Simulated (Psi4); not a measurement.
**Property calculation, with input and output: CHFNSi (part 1 of 2)**

System: CHFNSi, multiplicity 2, SMILES N#C[SiH]F.
Method: BLYP/def2-TZVPPD, UKS, dispersion D2, sfX2C (Psi4 1.11).

The geometry comes from this level: PBE0-D4/def2-TZVP.

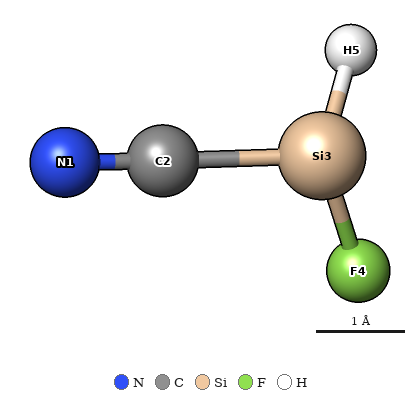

The structure as given in the input (ball-and-stick view, seen at a tilt; atoms are numbered from 1 in the order of the input). Bond lengths as drawn: C–N 1.15 Å, C–Si 1.84 Å, F–Si 1.59 Å and H–Si 1.48 Å.

## The input (calc.py)
```python
import psi4

psi4.set_memory(1600000000)
psi4.set_num_threads(1)
psi4.set_output_file('psi4.out', False)

mol = psi4.geometry("""
0 2
N      2.54621698    -2.19964121     2.62917596
C      1.34888651    -1.11493841     1.16444924
Si    -0.27608899     0.56238249    -1.40501137
F     -3.00523146    -0.65592394    -1.73420166
H     -0.51948571     3.26922620    -0.73245785
units bohr
no_reorient
no_com
""")

psi4.set_options({
    'basis': 'def2-TZVPPD',
    'reference': 'uks',
    'soscf': True,
    'relativistic': 'x2c',
})

E, wfn = psi4.energy("blyp-d2", molecule=mol, return_wfn=True)
psi4.oeprop(wfn, "MULLIKEN_CHARGES", "QUADRUPOLE", "ESP_AT_NUCLEI", "WIBERG_LOWDIN_INDICES", "MAYER_INDICES")
print('E =', round(E, 9))
```

Machine: 1 thread of Intel Xeon (Sapphire Rapids), 16 GiB of memory available, shared host.

Launched with:
```bash
python calc.py
```

## Log
```
Psi4 1.11 release

Relativistic analytic gradients are not implemented yet, re-routing to finite differences.

   => Loading Basis Set <=

    Name: DEF2-TZVPPD
    Role: ORBITAL
    Keyword: BASIS

   => BLYP-D2: Empirical Dispersion <=

        s6 =       1.200000
    alpha6 =      20.000000
       sr6 =       1.100000

         ---------------------------------------------------------
                                   SCF
                              UKS Reference
                        1 Threads,   1525 MiB Core
         ---------------------------------------------------------

  ==> Geometry <==

    Molecular point group: c1
    Full point group: C1

    Geometry (in Bohr), charge = 0, multiplicity = 2:

       Center              X                  Y                   Z               Mass
    ------------   -----------------  -----------------  -----------------  -----------------
         N            2.546216980000    -2.199641210000     2.629175960000    14.003074004430
         C            1.348886510000    -1.114938410000     1.164449240000    12.000000000000
         SI          -0.276088990000     0.562382490000    -1.405011370000    27.976926534650
         F           -3.005231460000    -0.655923940000    -1.734201660000    18.998403162730
         H           -0.519485710000     3.269226200000    -0.732457850000     1.007825032230

  Running in c1 symmetry.

  Rotational constants: A =      0.55121  B =      0.11365  C =      0.09915 [cm^-1]
  Rotational constants: A =  16524.73701  B =   3407.12418  C =   2972.35186 [MHz]
  Nuclear repulsion =  130.764801299760478

  Charge       = 0
  Multiplicity = 2
  Electrons    = 37
  Nalpha       = 19
  Nbeta        = 18

  ==> Algorithm <==

  SCF Algorithm Type is DF.
  DIIS enabled.
  MOM disabled.
  Fractional occupation disabled.
  Guess Type is SAD.
  Energy threshold   = 1.00e-06
  Density threshold  = 1.00e-06
  Integral threshold = 1.00e-12

  ==> Primary Basis <==

  Basis Set: DEF2-TZVPPD
    Blend: DEF2-TZVPPD
    Number of shells: 63
    Number of basis functions: 179
    Number of Cartesian functions: 205
    Spherical Harmonics?: true
    Max angular momentum: 3

  ==> DFT Potential <==

   => LibXC <=

    Version 7.1.2

   => Composite Functional: BLYP-D2 <=

    BLYP GGA Exchange-Correlation Functional

    Deriv               =              1
    GGA                 =           TRUE
    Meta                =          FALSE

    Exchange Hybrid     =          FALSE
    MP2 Hybrid          =          FALSE

   => Exchange Functionals <=

    1.0000     XC_GGA_X_B88

   => Correlation Functionals <=

    1.0000     XC_GGA_C_LYP

   => LibXC Density Thresholds  <==

    XC_GGA_C_LYP:  1.00E-14
    XC_GGA_X_B88:  1.00E-15

   => Molecular Quadrature <=

    Radial Scheme          =       TREUTLER
    Pruning Scheme         =           NONE
    Nuclear Scheme         =       TREUTLER

    Blocking Scheme        =         OCTREE
    BS radius alpha        =              1
    Pruning alpha          =              1
    Radial Points          =             75
    Spherical Points       =            302
    Total Points           =         109877
    Total Blocks           =            873
    Max Points             =            256
    Max Functions          =            174
    Weights Tolerance      =       1.00E-15

   => Loading Basis Set <=

    Name: (DEF2-TZVPPD AUX)
    Role: JKFIT
    Keyword: DF_BASIS_SCF

   => Loading Basis Set <=

    Name: (DEF2-TZVPPD AUX)
    Role: DECON
    Keyword: BASIS_RELATIVISTIC

  ==> Integral Setup <==

  DFHelper Memory: AOs need 0.095 GiB; user supplied 0.673 GiB.
  SCF_SUBTYPE=INCORE selected. In-core MEM_DF algorithm will be used.
  Using in-core AOs.

  ==> MemDFJK: Density-Fitted J/K Matrices <==

    J tasked:                   Yes
    K tasked:                    No
    wK tasked:                   No
    Memory [MiB]:               689
    Algorithm:                 Core
    Schwarz Cutoff:           1E-12
    Mask sparsity (%):       2.8713
    Fitting Condition:        1E-10

   => Auxiliary Basis Set <=

  Basis Set: (DEF2-TZVPPD AUX)
    Blend: DEF2-UNIVERSAL-JKFIT
    Number of shells: 119
    Number of basis functions: 375
    Number of Cartesian functions: 450
    Spherical Harmonics?: true
    Max angular momentum: 4

  Cached 100.0% of DFT collocation blocks in 0.445 [GiB].

 OEINTS: Using relativistic (X2C) overlap, kinetic, and potential integrals.
         ------------------------------------------------------------
         Spin-Free X2C Integrals at the One-Electron Level (SFX2C-1e)
         ------------------------------------------------------------

  ==> X2C Options <==

    Computational Basis: DEF2-TZVPPD
    X2C Basis: (DEF2-TZVPPD AUX)
    The X2C Hamiltonian will be computed in the X2C Basis

    Comparing only 179 out of 247 elements of H_Dirac

    The 1-norm of |H_X2C - H_Dirac| is: 95.974310646323

    WARNING: The X2C and Dirac Hamiltonians have substatially different eigenvalues!
             This is probably caused by the recontraction of the basis set.

  Minimum eigenvalue in the overlap matrix is 9.2064954821E-05.
  Reciprocal condition number of the overlap matrix is 1.1370830221E-05.
    Using symmetric orthogonalization.

  ==> Pre-Iterations <==

  SCF Guess: Superposition of Atomic Densities via on-the-fly atomic UHF (no occupation information).

   -------------------------
    Irrep   Nso     Nmo
   -------------------------
     A        179     179
   -------------------------
    Total     179     179
   -------------------------

  ==> Iterations <==

                           Total Energy        Delta E     RMS |[F,P]|

   @DF-UKS iter SAD:  -482.91431095594839   -4.82914e+02   0.00000e+00
   @DF-UKS iter   1:  -483.13327364667600   -2.18963e-01   5.22943e-03 DIIS/ADIIS
   @DF-UKS iter   2:  -478.49334694629425    4.63993e+00   1.43115e-02 DIIS/ADIIS
   @DF-UKS iter   3:  -483.35491640978722   -4.86157e+00   3.50050e-03 DIIS/ADIIS
   @DF-UKS iter   4:  -483.30791224039172    4.70042e-02   3.99730e-03 SOKS, nmicro=5
   @DF-UKS iter   5:  -483.51947203678719   -2.11560e-01   8.47798e-04 SOKS, nmicro=5
   @DF-UKS iter   6:  -483.53343724735720   -1.39652e-02   5.15111e-05 SOKS, nmicro=5
   @DF-UKS iter   7:  -483.53355204722493   -1.14800e-04   3.56779e-06 SOKS, nmicro=5
   @DF-UKS iter   8:  -483.53355230204875   -2.54824e-07   2.99797e-07 SOKS, nmicro=conv
  Energy and wave function converged.

  ==> Post-Iterations <==

   Electrons on quadrature grid:
      Nalpha   =   18.9999999840 ; deviation = -1.603e-08
      Nbeta    =   17.9999991576 ; deviation = -8.424e-07
      Ntotal   =   36.9999991416 ; deviation = -8.584e-07

   @Spin Contamination Metric:   1.809853252E-03
   @S^2 Expected:                7.500000000E-01
   @S^2 Observed:                7.518098533E-01
   @S   Expected:                5.000000000E-01
   @S   Observed:                5.000000000E-01

    Orbital Energies [Eh]
    ---------------------

    Alpha Occupied:

       1A    -65.728429     2A    -24.333125     3A    -14.036558
       4A     -9.948961     5A     -5.157580     6A     -3.554018
       7A     -3.552664     8A     -3.549932     9A     -1.122959
      10A     -0.841545    11A     -0.563326    12A     -0.468519
      13A     -0.430151    14A     -0.418304    15A     -0.376691
      16A     -0.337549    17A     -0.328975    18A     -0.324333
      19A     -0.222866

    Alpha Virtual:

      20A     -0.090031    21A     -0.055768    22A     -0.008075
      23A     -0.006566    24A      0.006892    25A      0.040113
      26A      0.050775    27A      0.063064    28A      0.066806
      29A      0.083482    30A      0.093440    31A      0.112200
      32A      0.115253    33A      0.128384    34A      0.142733
      35A      0.160612    36A      0.163395    37A      0.179066
      38A      0.185808    39A      0.196669    40A      0.207472
      41A      0.232150    42A      0.241535    43A      0.248177
      44A      0.260835    45A      0.265887    46A      0.302705
      47A      0.314032    48A      0.319573    49A      0.339822
      50A      0.354409    51A      0.363493    52A      0.400966
      53A      0.418191    54A      0.430188    55A      0.434920
      56A      0.440144    57A      0.462314    58A      0.480889
      59A      0.487366    60A      0.511691    61A      0.527157
      62A      0.539862    63A      0.561506    64A      0.567264
      65A      0.582015    66A      0.624393    67A      0.637494
      68A      0.664553    69A      0.695645    70A      0.699475
      71A      0.722423    72A      0.763589    73A      0.793599
      74A      0.799004    75A      0.806664    76A      0.846628
      77A      0.878973    78A      0.912678    79A      0.920498
      80A      0.950743    81A      0.969392    82A      0.974339
      83A      1.002196    84A      1.011903    85A      1.046630
      86A      1.098194    87A      1.114183    88A      1.149155
      89A      1.210518    90A      1.253616    91A      1.307689
      92A      1.333198    93A      1.354608    94A      1.371413
      95A      1.396520    96A      1.411042    97A      1.416973
      98A      1.442767    99A      1.517734   100A      1.524178
     101A      1.586919   102A      1.609375   103A      1.640725
     104A      1.661558   105A      1.800504   106A      1.839326
     107A      1.847823   108A      1.991703   109A      2.166208
     110A      2.209567   111A      2.288572   112A      2.333610
     113A      2.367935   114A      2.453963   115A      2.487848
     116A      2.506699   117A      2.586199   118A      2.588672
     119A      2.669060   120A      2.724552   121A      2.799458
     122A      2.835573   123A      3.012383   124A      3.020667
     125A      3.029792   126A      3.054199   127A      3.172241
     128A      3.226342   129A      3.244015   130A      3.277736
     131A      3.314900   132A      3.325086   133A      3.376180
     134A      3.444159   135A      3.509040   136A      3.549857
     137A      3.632545   138A      3.685535   139A      3.862181
     140A      3.863043   141A      3.903079   142A      3.954805
     143A      4.061530   144A      4.083476   145A      4.367216
     146A      4.393038   147A      4.397712   148A      4.428901
     149A      4.457740   150A      4.481559   151A      4.604650
     152A      4.606865   153A      4.899445   154A      4.950303
     155A      5.049283   156A      5.110743   157A      5.419745
     158A      5.443291   159A      5.517314   160A      5.710827
     161A      6.044193   162A      6.309330   163A      6.676259
     164A      6.702583   165A      6.709142   166A      6.730167
     167A      6.754796   168A      6.852746   169A      6.882857
     170A      7.193293   171A      8.269850   172A      8.295276
     173A      8.417076   174A      8.462140   175A      8.788944
     176A     11.931668   177A     22.468999   178A     31.649827
     179A     55.728508

    Beta Occupied:

       1A    -65.725537     2A    -24.330988     3A    -14.034832
       4A     -9.948653     5A     -5.154494     6A     -3.550458
       7A     -3.548038     8A     -3.546476     9A     -1.118954
      10A     -0.838468    11A     -0.554252    12A     -0.464589
      13A     -0.425314    14A     -0.410810    15A     -0.370186
      16A     -0.331262    17A     -0.327563    18A     -0.320890

    Beta Virtual:
```

The Psi4 run behind this (5 atoms in its input) needed 53 s of wall time on one thread of Intel Xeon Platinum 8488C (Sapphire Rapids). The machine was shared with other jobs.
